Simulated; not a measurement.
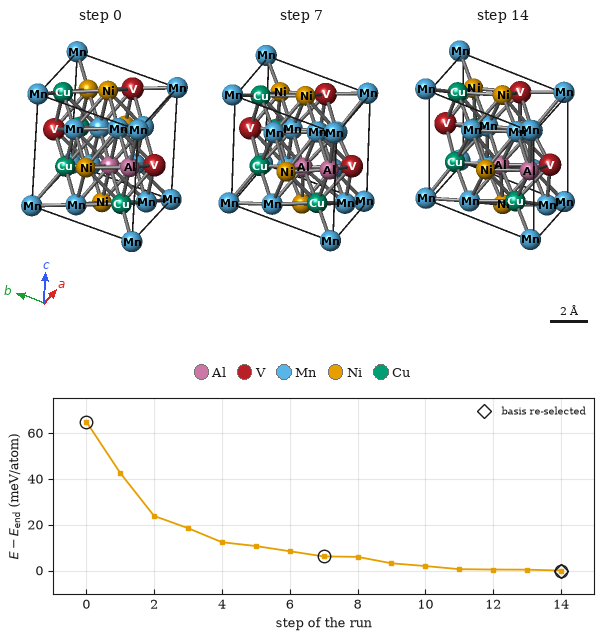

Frames of a relaxation of crystalline Mn9Al2V2Cu4Ni3 (a generated structure, set up in P1) (coarse preliminary run), marked on the history of the run. The picture is a ball-and-stick view of the cell of the calculation, seen from a free direction.

Case: elements placed on the bcc lattice at random.

Computed with DFT PBE, scalar-relativistic, plane waves, PAW. (plane-wave cutoff 420 eV; k-point mesh 2 × 2 × 2; occupations gaussian; smearing width 0.1 eV; mesh shifted by (0.5, 0.5, 0.5); collinear spin; cell and atoms relaxed; force threshold 0.04 eV/Å; at most 50 steps)

### Describe the path.

The energy falls by 65.0 meV per atom in 13 accepted moves (14 points after the start). Largest force component: 1.4 eV/Å at the start, 0.028 eV/Å at the end. Pressure: 0.48 GPa at the start and 0.05 GPa at the end. At 1 point the geometry stayed and the basis and grid were re-selected for the new cell (energy shift of 0.4 meV per atom at most each time). The largest move relative to the cell is that of a Cu atom, 0.36 Å roughly along +b. By element the largest moves are Cu 0.36 Å, Al 0.31 Å, Mn 0.31 Å, Ni 0.31 Å, V 0.28 Å. The drawn cell changes as follows: a 6.323 → 6.229 Å (−1.5 %), b 6.323 → 6.716 Å (+6.2 %), c 6.323 → 6.208 Å (−1.8 %), α 80.9° → 77.4°, β 80.9° → 85.4°, γ 80.9° → 77.4°; the volume changes by +1.2 %. Some distances before and after: Mn–V 2.857 → 3.441 Å, Cu–Mn 2.911 → 3.451 Å, Cu–Mn 2.927 → 3.424 Å, Al–Mn 2.939 → 3.425 Å. The space group stays P1 (No. 1). The program noted that the starting moments weren't kept. The run may lie on a higher electronic state than the lowest, so the end point isn't shown to be the ground-state structure. Energy changes below include the shifts from bases selected anew. From step 0 to 7: a Ni atom moves most (0.23 Å), volume +0.4 %, energy −58.8 meV per atom. From step 7 to 14: a Mn atom moves most (0.19 Å), volume +0.8 %, energy −6.1 meV per atom.

| step | E − E(0), meV/atom | largest force component, eV/Å | pressure, GPa | volume, Å³/atom | note |
| --- | --- | --- | --- | --- | --- |
| 0 | 0.00 | 1.4437 | 0.48 | 12.210 |  |
| 1 | -22.38 | 0.5686 | -0.09 | 12.220 |  |
| 2 | -41.16 | 0.6361 | 1.24 | 12.189 |  |
| 3 | -46.49 | 0.4796 | 0.58 | 12.257 |  |
| 4 | -52.63 | 0.3199 | -0.32 | 12.385 |  |
| 5 | -54.30 | 0.1243 | -0.28 | 12.365 |  |
| 6 | -56.58 | 0.1852 | 0.06 | 12.316 |  |
| 7 | -58.82 | 0.1652 | 0.31 | 12.263 |  |
| 8 | -59.02 | 0.3161 | -0.95 | 12.437 |  |
| 9 | -61.82 | 0.1975 | -0.14 | 12.348 |  |
| 10 | -63.03 | 0.2579 | 0.77 | 12.271 |  |
| 11 | -64.39 | 0.0931 | -0.10 | 12.358 |  |
| 12 | -64.55 | 0.0656 | 0.10 | 12.343 |  |
| 13 | -64.61 | 0.0276 | -0.05 | 12.359 |  |
| 14 | -64.97 | 0.0279 | 0.05 | 12.359 | same geometry, new basis |

Limits of the set-up: the k-point mesh may be coarse for a cell with partly filled bands.

The PBE cell relaxation behind this (20 atoms in its input) took 5.2 min of wall time on 4 threads of AMD EPYC 9R45 (Zen 5), with a peak memory of 2.4 GiB. Launch command: `dft run input.yaml --threads 4 --pin off --max-ram 9216MiB --backend cpu --events-out ev --progress --plain --runs-dir out`. The host was shared, and the program was a development build.
